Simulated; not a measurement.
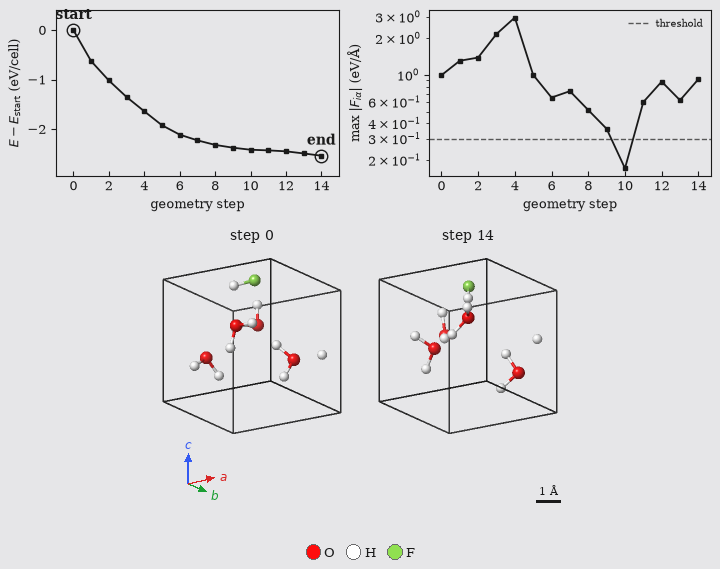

First and last geometry of a relaxation of an amorphous cell of composition H9O4F, with the history of the run. A ball-and-stick model of the cell of the calculation, seen from a free direction.

The cell holds 4 H2O + 1 HF. The run prepares the start of a later molecular dynamics calculation, from a guessed geometry.

Theory: DFT PBE, scalar-relativistic, plane waves, PAW.

The input:
```yaml
accuracy: low
crystal:
  lattice:
    - [5.360108, 0.0, 0.0]
    - [0.0, 5.360108, 0.0]
    - [0.0, 0.0, 5.360108]
  atoms:
    - { symbol: O, position: [0.1847055, 0.3293051, 0.4136459] }
    - { symbol: H, position: [0.2162933, 0.4625336, 0.2957288] }
    - { symbol: H, position: [0.1724986, 0.1815183, 0.3103884] }
    - { symbol: O, position: [0.6525646, 0.0385306, 0.5216828] }
    - { symbol: H, position: [0.5920768, 0.0484278, 0.3516966] }
    - { symbol: H, position: [0.8282142, 0.0002456, 0.5034202] }
    - { symbol: O, position: [0.336903, 0.8317059, 0.7845347] }
    - { symbol: H, position: [0.2533834, 0.6744952, 0.7535296] }
    - { symbol: H, position: [0.3155638, 0.8582909, 0.9619887] }
    - { symbol: O, position: [0.8220044, 0.6055536, 0.3614383] }
    - { symbol: H, position: [0.78724, 0.5195393, 0.2063738] }
    - { symbol: H, position: [0.7095433, 0.5287413, 0.4802003] }
    - { symbol: F, position: [0.6775481, 0.2662796, 0.9473749] }
    - { symbol: H, position: [0.5569625, 0.1521989, 0.8944527] }
basis:
  ecutwfc: 420.0
kpoints:
  mp_grid: { grid: [1, 1, 1] }
hamiltonian:
  xc: pbe
scf:
  occupations: { method: fermi_dirac, width: 0.05 }
  lower_state_search: "off"
relax:
  f_tol: 0.3
  max_steps: 15
  adjacent_minimum: "off"
```

Command:
```bash
dft run input.yaml --threads 1 --pin off --max-ram 3072MiB --backend cpu --events-out ev --progress --plain --runs-dir out
```

Read the history and describe the run.

Answer. The relaxation stopped without meeting its thresholds, so the last structure isn't shown to be converged. It used up its limit of 15 steps. The largest moves, 1.34 Å, are those of H3 and H9. H9 goes roughly along [−3 −1 −1]. Largest moves by element: H 1.34 Å, O 1.32 Å, F 0.66 Å. The cell stays as it was. Among the contacts that change: F13–H14 0.934 → 1.012 Å, O10–H11 0.969 → 1.001 Å, O1–H2 0.969 → 0.990 Å, O1–H3 0.969 → 0.976 Å. Among the angles between lasting bonds that change: H5–O4–H6 104.0° → 113.3°, H11–O10–H12 104.0° → 101.1°, H8–O7–H9 104.0° → 106.2°. After 14 geometry steps the energy has fallen by 2.537 eV per cell of the calculation. Largest force component: 0.99 eV/Å at the start, 0.92 eV/Å at the end. The forces were under the threshold at step 10 (counted from 0), but the run went on from there. The run took 13 s on 1 thread of Arm Neoverse V1 (shared host), peak memory 0.28 GiB.

Limits of the set-up: the program's low-accuracy preset was used; the periodic images lie only 5.4 Å apart, so the values are limited by the cell's size.
